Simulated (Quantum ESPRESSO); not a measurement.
# Angle-resolved view of the (110) face of zinc-blende BN (18-atom slab), part 2 of 6

How far below the vacuum do the levels of the (110) face of zinc-blende BN (18-atom slab) lie, and where along the normal do they sit?

Quantum ESPRESSO 7.5; DFT, PBEsol, plane waves, ultrasoft GBRV pseudopotentials, scalar-relativistic.

So far: The structure; Relaxation.

## (3) Self-consistent run

The self-consistent run comes first.

The input, scf.in:

```
&control
  calculation = 'scf'
  prefix = 'pes'
  outdir = './tmp'
  pseudo_dir = './pp'
  tprnfor = .true.
/
&system
  ibrav = 0
  nat = 18
  ntyp = 2
  ecutwfc = 40.0
  ecutrho = 200.0
  occupations = 'smearing'
  nbnd = 50
  smearing = 'fd'
  degauss = 0.00147
/
&electrons
  conv_thr = 1.1e-07
  mixing_beta = 0.3
  electron_maxstep = 120
  mixing_mode = 'local-TF'
/
ATOMIC_SPECIES
N 14.0070 n_pbesol_v1.2.uspp.F.UPF
B 10.8100 b_pbesol_v1.4.uspp.F.UPF
CELL_PARAMETERS angstrom
 2.556191030 0.000000000 0.000000000
 0.000000000 3.615001150 0.000000000
 0.000000000 0.000000000 24.524763950
ATOMIC_POSITIONS crystal
N 0.500000000 0.233975650 0.707589020
B 0.000000000 0.050227280 0.698932590
B 0.500000000 0.501847370 0.658088470
N 1.000000000 0.744371210 0.657111690
B 0.000000000 0.002179680 0.603456060
N 0.500000000 0.251076030 0.603866660
B 0.500000000 0.500000000 0.552114490
N 1.000000000 0.750000000 0.552114490
B 0.000000000 0.000000000 0.500000000
N 0.500000000 0.250000000 0.500000000
B 0.500000000 0.500000000 0.447885510
N 1.000000000 0.750000000 0.447885510
B 0.000000000 0.002179680 0.396543940
N 0.500000000 0.251076030 0.396133340
B 0.500000000 0.501847370 0.341911530
N 1.000000000 0.744371210 0.342888310
B 0.000000000 0.050227280 0.301067410
N 0.500000000 0.233975650 0.292410980
K_POINTS automatic
10 8 1 0 0 0
```

Command:

```
$ OMP_NUM_THREADS=1 mpirun -n 4 pw.x -nk 4 -in scf.in > scf.out
```

The program printed:

```text
[banner, memory and clock lines left out]
Program PWSCF v.7.5 starts

          URL

     Message from routine setup:
     using ibrav=0 with symmetry is DISCOURAGED, use correct ibrav instead

     G-vector sticks info

     bravais-lattice index     =            0
     lattice parameter (alat)  =       4.8305  a.u.
     unit-cell volume          =    1529.3370 (a.u.)^3
     number of atoms/cell      =           18
     number of atomic types    =            2
     number of electrons       =        72.00
     number of Kohn-Sham states=           50
     kinetic-energy cutoff     =      40.0000  Ry
     charge density cutoff     =     200.0000  Ry
     scf convergence threshold =      1.1E-07
     mixing beta               =       0.3000
     number of iterations used =            8  local-TF  mixing
     Exchange-correlation= SLA  PW   PSX  PSC
                           (   1   4  10   8   0   0   0)

     celldm(1)=   4.830501  celldm(2)=   0.000000  celldm(3)=   0.000000
     celldm(4)=   0.000000  celldm(5)=   0.000000  celldm(6)=   0.000000

     crystal axes: (cart. coord. in units of alat)
               a(1) = (   1.000000   0.000000   0.000000 )
               a(2) = (   0.000000   1.414214   0.000000 )
               a(3) = (   0.000000   0.000000   9.594261 )

     reciprocal axes: (cart. coord. in units 2 pi/alat)
               b(1) = (  1.000000  0.000000  0.000000 )
               b(2) = (  0.000000  0.707107  0.000000 )
               b(3) = (  0.000000  0.000000  0.104229 )

     PseudoPot. # 1 for N  read from file:
     ./pp/n_pbesol_v1.2.uspp.F.UPF
     Pseudo is Ultrasoft + core correction, Zval =  5.0
     Generated by new atomic code, or converted to UPF format
     Using radial grid of  729 points,  4 beta functions with:
                l(1) =   0
                l(2) =   0
                l(3) =   1
                l(4) =   1
     Q(r) pseudized with  8 coefficients,  rinner =    0.900   0.900   0.900

     PseudoPot. # 2 for B  read from file:
     ./pp/b_pbesol_v1.4.uspp.F.UPF
     Pseudo is Ultrasoft + core correction, Zval =  3.0
     Generated by new atomic code, or converted to UPF format
     Using radial grid of  781 points,  4 beta functions with:
                l(1) =   0
                l(2) =   0
                l(3) =   1
                l(4) =   1
     Q(r) pseudized with  8 coefficients,  rinner =    1.100   1.100   1.100

     atomic species   valence    mass     pseudopotential
     N                 5.00    14.00700     N ( 1.00)
     B                 3.00    10.81000     B ( 1.00)

      4 Sym. Ops. (no inversion) found

   Cartesian axes

     site n.     atom                  positions (alat units)
         1        N      tau(   1) = (   0.5000000   0.3308916   6.7887938  )
         2        B      tau(   2) = (   0.0000000   0.0710321   6.7057417  )
         3        B      tau(   3) = (   0.5000000   0.7097196   6.3138726  )
         4        N      tau(   4) = (   1.0000000   1.0527002   6.3045011  )
         5        B      tau(   5) = (   0.0000000   0.0030825   5.7897150  )
         6        N      tau(   6) = (   0.5000000   0.3550752   5.7936544  )
         7        B      tau(   7) = (   0.5000000   0.7071070   5.2971305  )
         8        N      tau(   8) = (   1.0000000   1.0606605   5.2971305  )
         9        B      tau(   9) = (   0.0000000   0.0000000   4.7971305  )
        10        N      tau(  10) = (   0.5000000   0.3535535   4.7971305  )
        11        B      tau(  11) = (   0.5000000   0.7071070   4.2971305  )
        12        N      tau(  12) = (   1.0000000   1.0606605   4.2971305  )
        13        B      tau(  13) = (   0.0000000   0.0030825   3.8045461  )
        14        N      tau(  14) = (   0.5000000   0.3550752   3.8006067  )
        15        B      tau(  15) = (   0.5000000   0.7097196   3.2803885  )
        16        N      tau(  16) = (   1.0000000   1.0527002   3.2897599  )
        17        B      tau(  17) = (   0.0000000   0.0710321   2.8885193  )
        18        N      tau(  18) = (   0.5000000   0.3308916   2.8054673  )

     number of k points=    30  Fermi-Dirac smearing, width (Ry)=  0.0015
                       cart. coord. in units 2pi/alat
        k(    1) = (   0.0000000   0.0000000   0.0000000), wk =   0.0250000
        k(    2) = (   0.0000000   0.0883883   0.0000000), wk =   0.0500000
        k(    3) = (   0.0000000   0.1767766   0.0000000), wk =   0.0500000
        k(    4) = (   0.0000000   0.2651650   0.0000000), wk =   0.0500000
        k(    5) = (   0.0000000  -0.3535533   0.0000000), wk =   0.0250000
        k(    6) = (   0.1000000   0.0000000   0.0000000), wk =   0.0500000
        k(    7) = (   0.1000000   0.0883883   0.0000000), wk =   0.1000000
        k(    8) = (   0.1000000   0.1767766   0.0000000), wk =   0.1000000
        k(    9) = (   0.1000000   0.2651650   0.0000000), wk =   0.1000000
        k(   10) = (   0.1000000  -0.3535533   0.0000000), wk =   0.0500000
        k(   11) = (   0.2000000   0.0000000   0.0000000), wk =   0.0500000
        k(   12) = (   0.2000000   0.0883883   0.0000000), wk =   0.1000000
        k(   13) = (   0.2000000   0.1767766   0.0000000), wk =   0.1000000
        k(   14) = (   0.2000000   0.2651650   0.0000000), wk =   0.1000000
        k(   15) = (   0.2000000  -0.3535533   0.0000000), wk =   0.0500000
        k(   16) = (   0.3000000   0.0000000   0.0000000), wk =   0.0500000
[...]
k(   23) = (   0.4000000   0.1767766   0.0000000), wk =   0.1000000
        k(   24) = (   0.4000000   0.2651650   0.0000000), wk =   0.1000000
        k(   25) = (   0.4000000  -0.3535533   0.0000000), wk =   0.0500000
        k(   26) = (  -0.5000000   0.0000000   0.0000000), wk =   0.0250000
        k(   27) = (  -0.5000000   0.0883883   0.0000000), wk =   0.0500000
        k(   28) = (  -0.5000000   0.1767766   0.0000000), wk =   0.0500000
        k(   29) = (  -0.5000000   0.2651650   0.0000000), wk =   0.0500000
        k(   30) = (  -0.5000000  -0.3535533   0.0000000), wk =   0.0250000

     Dense  grid:    73019 G-vectors     FFT dimensions: (  24,  32, 216)

     Smooth grid:    52275 G-vectors     FFT dimensions: (  20,  27, 192)

     Initial potential from superposition of free atoms

     starting charge      71.9974, renormalised to      72.0000

     negative rho (up, down):  6.956E-05 0.000E+00
     Starting wfcs are   72 randomized atomic wfcs

     per-process dynamical memory:   106.0 Mb

     Self-consistent Calculation

     iteration #  1     ecut=    40.00 Ry     beta= 0.30
[...]
iteration # 17     ecut=    40.00 Ry     beta= 0.30
     Davidson diagonalization with overlap
     ethr =  1.58E-09,  avg # of iterations =  2.6

     negative rho (up, down):  5.258E-04 0.000E+00

     total energy              =    -239.56559551 Ry
     estimated scf accuracy    <       0.00000032 Ry

     iteration # 18     ecut=    40.00 Ry     beta= 0.30
     Davidson diagonalization with overlap
     ethr =  4.45E-10,  avg # of iterations =  2.0

     negative rho (up, down):  4.758E-04 0.000E+00

     total energy              =    -239.56559561 Ry
     estimated scf accuracy    <       0.00000015 Ry

     iteration # 19     ecut=    40.00 Ry     beta= 0.30
     Davidson diagonalization with overlap
     ethr =  2.06E-10,  avg # of iterations =  1.2

     negative rho (up, down):  4.661E-04 0.000E+00

     End of self-consistent calculation

          k = 0.0000 0.0000 0.0000 (  6501 PWs)   bands (ev):

   -18.6938 -18.1584 -17.3218 -16.1608 -14.7076 -13.5472 -13.1673 -12.9347
   -12.9210  -7.4546  -7.0236  -6.6745  -6.6323  -6.1987  -5.3460  -5.3007
    -4.8975  -3.7363  -3.6478  -3.5052  -3.2472  -2.9255  -2.7418  -2.7239
    -1.9139  -1.3745  -1.3149  -0.9091  -0.0796   0.1946   0.4001   0.5131
     0.9856   1.2865   1.6217   1.7431   6.0611   6.8087   7.2184   7.5461
     7.9894   8.5684   8.7183   9.5385   9.8139  10.3404  10.3454  10.7407
    10.7484  10.9528

          k = 0.0000 0.0884 0.0000 (  6508 PWs)   bands (ev):

   -18.5671 -18.0346 -17.2048 -16.0597 -14.6490 -13.6263 -13.6023 -13.2619
   -13.1721  -7.4432  -7.3950  -6.9508  -6.8020  -6.1956  -5.0037  -4.9239
    -4.3606  -3.8883  -3.4887  -3.3834  -3.1354  -2.6484  -2.6270  -2.5727
    -1.8441  -1.5294  -0.9887  -0.8940  -0.1459   0.0732   0.3668   0.4527
     0.7609   0.9899   1.5696   1.7110   6.1887   6.7928   7.2301   7.6678
     8.1408   8.7312   8.8354   9.6788   9.9537  10.6054  10.6085  10.7241
    10.8523  10.9183

          k = 0.0000 0.1768 0.0000 (  6506 PWs)   bands (ev):

   -18.1901 -17.6671 -16.8600 -15.7692 -14.6077 -14.5137 -14.2632 -13.7481
   -13.6785  -8.2375  -8.0225  -7.0286  -6.6335  -5.8075  -5.4895  -4.0866
    -3.6197  -3.4479  -3.0247  -2.8113  -2.8090  -2.5170  -2.3465  -1.9913
    -1.6473  -1.2344  -0.8651  -0.8013  -0.3481  -0.0299   0.0254   0.1922
[...]
11.3159  11.5251

          k = 0.0000 0.2652 0.0000 (  6528 PWs)   bands (ev):

[...]
11.5713  11.6967

          k = 0.0000-0.3536 0.0000 (  6506 PWs)   bands (ev):

[...]
11.5401  11.6970

          k = 0.1000 0.0000 0.0000 (  6515 PWs)   bands (ev):

[...]
10.6564  11.3221

          k = 0.1000 0.0884 0.0000 (  6508 PWs)   bands (ev):

[...]
10.8525  11.1314

          k = 0.1000 0.1768 0.0000 (  6501 PWs)   bands (ev):

[...]
11.3343  11.3369

          k = 0.1000 0.2652 0.0000 (  6505 PWs)   bands (ev):

[...]
11.7136  11.7519

          k = 0.1000-0.3536 0.0000 (  6504 PWs)   bands (ev):

[...]
11.7604  11.8299

          k = 0.2000 0.0000 0.0000 (  6544 PWs)   bands (ev):

[...]
11.1553  11.7579

          k = 0.2000 0.0884 0.0000 (  6515 PWs)   bands (ev):

[...]
11.1915  11.6931

          k = 0.2000 0.1768 0.0000 (  6521 PWs)   bands (ev):

[...]
11.4053  11.6357

          k = 0.2000 0.2652 0.0000 (  6517 PWs)   bands (ev):

[...]
11.9895  12.1400

          k = 0.2000-0.3536 0.0000 (  6516 PWs)   bands (ev):

[...]
12.1089  12.1231

          k = 0.3000 0.0000 0.0000 (  6530 PWs)   bands (ev):

[...]
11.4681  11.9510

          k = 0.3000 0.0884 0.0000 (  6528 PWs)   bands (ev):

[...]
k = 0.3000 0.1768 0.0000 (  6542 PWs)   bands (ev):

[...]
k = 0.3000 0.2652 0.0000 (  6558 PWs)   bands (ev):

[...]
k = 0.3000-0.3536 0.0000 (  6550 PWs)   bands (ev):

[...]
k = 0.4000 0.0000 0.0000 (  6508 PWs)   bands (ev):

[...]
k = 0.4000 0.0884 0.0000 (  6533 PWs)   bands (ev):

[...]
k = 0.4000 0.1768 0.0000 (  6565 PWs)   bands (ev):

[...]
12.2761  12.7161

          k = 0.4000 0.2652 0.0000 (  6581 PWs)   bands (ev):

[...]
12.6239  12.8591

          k = 0.4000-0.3536 0.0000 (  6588 PWs)   bands (ev):

[...]
12.5546  12.6575

          k =-0.5000 0.0000 0.0000 (  6522 PWs)   bands (ev):

[...]
11.9620  12.0823

          k =-0.5000 0.0884 0.0000 (  6512 PWs)   bands (ev):

[...]
12.1012  12.2442

          k =-0.5000 0.1768 0.0000 (  6568 PWs)   bands (ev):

[...]
12.7268  12.8123

          k =-0.5000 0.2652 0.0000 (  6592 PWs)   bands (ev):

[...]
-1.0302  -0.9749   1.5329   1.6363   5.5808   5.6340   9.4840   9.6429
     9.7482  10.1419  10.5148  10.8174  11.5895  11.6651  12.2662  12.7515
    12.7845  12.8562

          k =-0.5000-0.3536 0.0000 (  6616 PWs)   bands (ev):

   -14.5118 -14.4231 -14.1698 -14.0030 -13.6905 -13.4554 -13.1900 -12.6749
   -12.5141  -9.3436  -9.1682  -8.9706  -8.5317  -8.1743  -7.6547  -6.9985
    -6.6418  -5.9820  -5.3624  -5.1523  -4.5732  -4.3013  -4.0265  -3.5615
    -3.0748  -3.0621  -2.5705  -1.9113  -1.8404  -1.7911  -1.2296  -0.9763
    -0.9235  -0.7215   1.5979   1.7009   5.7867   5.8432  10.3894  10.4801
    10.8823  11.1008  11.2192  11.6744  11.8408  11.9107  11.9378  12.5572
    12.5884  12.6789

     the Fermi energy is     3.0738 ev

!    total energy              =    -239.56559562 Ry
     estimated scf accuracy    <       0.00000003 Ry
     smearing contrib. (-TS)   =       0.00000000 Ry
     internal energy E=F+TS    =    -239.56559562 Ry

     The total energy is F=E-TS. E is the sum of the following terms:
     one-electron contribution =   -4326.44689377 Ry
     hartree contribution      =    2190.81705760 Ry
     xc contribution           =     -75.91973801 Ry
     ewald contribution        =    1971.98397857 Ry

     convergence has been achieved in  19 iterations

     negative rho (up, down):  4.661E-04 0.000E+00

     Forces acting on atoms (cartesian axes, Ry/au):

     atom    1 type  1   force =     0.00000000    0.00087942    0.00029625
     atom    2 type  2   force =    -0.00000000    0.00084448    0.00042504
     atom    3 type  2   force =     0.00000000    0.00010423    0.00025510
     atom    4 type  1   force =     0.00000000    0.00001807    0.00031879
     atom    5 type  2   force =     0.00000000   -0.00040373    0.00055710
     atom    6 type  1   force =    -0.00000000   -0.00022745    0.00030610
     atom    7 type  2   force =     0.00000000   -0.00154485   -0.00038206
     atom    8 type  1   force =    -0.00000000   -0.00189738   -0.00268656
     atom    9 type  2   force =     0.00000000    0.00285139    0.00000000
     atom   10 type  1   force =     0.00000000    0.00160302    0.00000000
     atom   11 type  2   force =     0.00000000   -0.00154485    0.00038206
     atom   12 type  1   force =     0.00000000   -0.00189738    0.00268656
     atom   13 type  2   force =     0.00000000   -0.00040373   -0.00055710
     atom   14 type  1   force =     0.00000000   -0.00022745   -0.00030610
     atom   15 type  2   force =    -0.00000000    0.00010423   -0.00025510
     atom   16 type  1   force =    -0.00000000    0.00001807   -0.00031879
     atom   17 type  2   force =     0.00000000    0.00084448   -0.00042504
     atom   18 type  1   force =     0.00000000    0.00087942   -0.00029625

     Total force =     0.006519     Total SCF correction =     0.000441

     XML data file, charge density, pseudopotentials, collected wavefunctions

                                        0.00s GPU  (     902 calls)
```

It took 81 s on 4 MPI ranks of Arm Neoverse V2, shared host; 5.4 min of CPU time.

Numbers from this step:

| Property | Result |
| --- | --- |
| free energy | -3259.4560 eV |
| Fermi energy | 3.074 eV |
| gap on the k-mesh | 2.403 eV |

## (4) Planar potential and vacuum level

pp.x writes the bare plus Hartree potential and average.x takes its planar mean, whose flat part in the vacuum is the vacuum level.

The input, pp.in:

```
&inputpp
  prefix = 'pes'
  outdir = './tmp'
  filplot = 'v.dat'
  plot_num = 11
/
```

The input, average.in:

```
1
v.dat
1.0
400
3
3.779
```

Command:

```
$ OMP_NUM_THREADS=1 pp.x -in pp.in > pp.out
$ OMP_NUM_THREADS=1 average.x < average.in > average.out
```

The program printed:

```text
[banner, memory and clock lines left out]
Program POST-PROC v.7.5 starts

          URL

     ./tmp/pes.save/

     IMPORTANT: XC functional enforced from input :
     Exchange-correlation= PBESOL
                           (   1   4  10   8   0   0   0)
     Any further DFT definition will be discarded
     Please, verify this is what you really want

     G-vector sticks info

     negative rho (up, down):  4.661E-04 0.000E+00

     Calling punch_plot, plot_num =  11
     Writing data to file  v.dat
     Message from routine chdens:
     namelist plot not found or invalid, exiting
```

It took 1.4 s on 1 MPI rank.

Numbers from this step:

```
ionisation potential, upper face                                    : 6.711 eV
upper vacuum level less the lowest empty level (Kohn–Sham affinity) : 4.309 eV
ionisation potential, lower face                                    : 6.711 eV
```

The planar mean, electrostatic potential oscillates, so the rows of the table below give means over windows of 1.29 Å about each position, cut where the curve ends. Its maxima inside the range that stand out by 2 % of the span (Å: eV): 7.8: -6.83, 9.1: -3.34, 10.4: -4.11, 11.6: -3.96, 12.9: -3.96, 14.2: -4.11, 15.5: -3.34, 16.7: -6.83. Its minima: 7.3: -13.3, 8.4: -15.7, 9.7: -15.2, 11.0: -15.3, 12.3: -15.3, 13.5: -15.3, 14.8: -15.2, 16.1: -15.7, 17.2: -13.3.

From the valence-band maximum. Planar mean, electrostatic potential against z; means over each step:

```
z (Å)  planar mean, electrostatic potential (eV)
 0.65                                       6.71
 1.94                                       6.71
 3.23                                       6.71
 4.52                                       6.70
 5.80                                       6.05
 7.10                                      -6.87
 8.38                                      -10.2
 9.68                                      -9.31
10.96                                      -9.49
12.25                                      -9.45
13.54                                      -9.49
14.84                                      -9.32
16.12                                      -10.1
17.41                                      -7.00
18.71                                       6.02
20.00                                       6.70
21.29                                       6.71
22.57                                       6.71
23.86                                       6.71
```

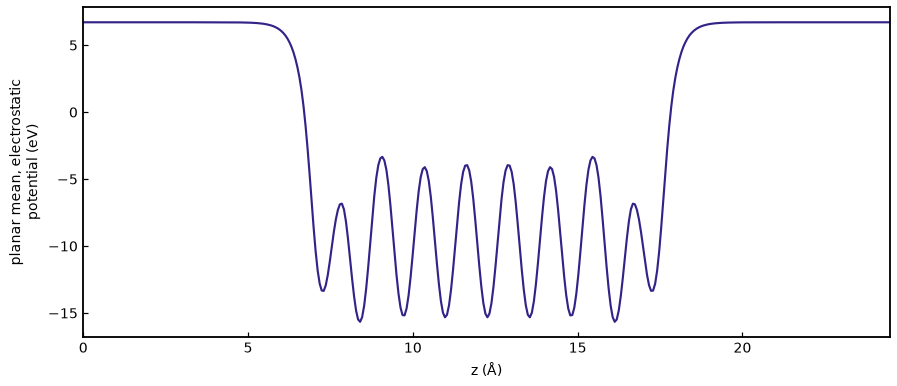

Planar mean, electrostatic potential, plotted against z.

(Continued in part 3 of 6.)

[Logs are printed without paths, hosts, clocks, repeated set-up lines and the standing remarks that a program may print on its own settings, such as how far it seeks lower states.]

[Hosts, paths, dates, database ids (printed as entryN), source tags and the programs' standing remarks are cut or masked in the printed files.]

[Maps of the electrostatic potential energy from the unnamed code leave out the sawtooth potential of an applied field or a dipole correction, so their vacuum need not be flat; work functions include it.]
